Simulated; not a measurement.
# Electronic density of states of amorphous Ge at 4.34 g/cm³

Amorphous Ge at 4.34 g/cm³. The cell has 72 atoms. It was melted and quenched with a classical force field, then relaxed with the functional used here. Calculated with the PBE functional (a plane-wave cutoff of 420 eV and the Γ point alone). The curves show what each shell contributes.

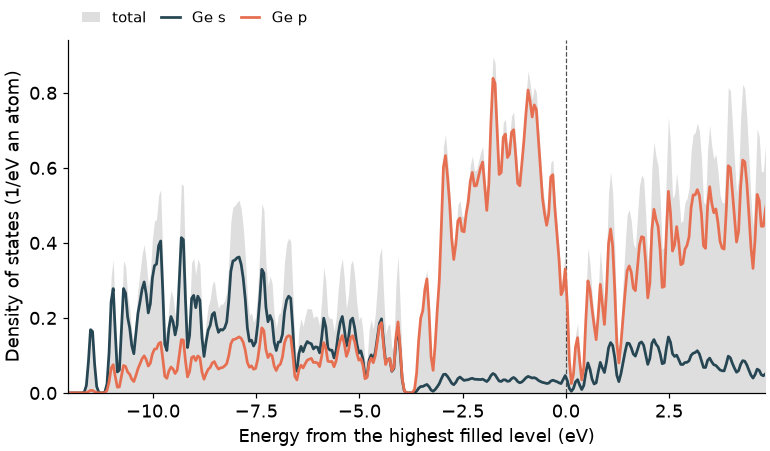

The gap between the highest filled and the lowest empty level is 0.3 eV. Only the Γ point was run; other k-points may narrow this a little. The uppermost 1.5 eV of filled states are almost all Ge p. In the first eV above the gap, Ge p has the largest share (about 75 %). Six of the 72 atoms have more or fewer than four neighbours, which can put levels into the gap; larger, better annealed samples have fewer of them, and their measured gaps are wider. PBE as a rule gives too small a gap. This cell is one sample of the disorder; single levels at the edges of the gap, and with them its width, differ from sample to sample.

Measured cost: 70 s on 4 threads of Arm Neoverse V1, shared host (SCF and DOS, PBE, Ge, 72 atoms, k-mesh 1×1×1, cutoff 420 eV).
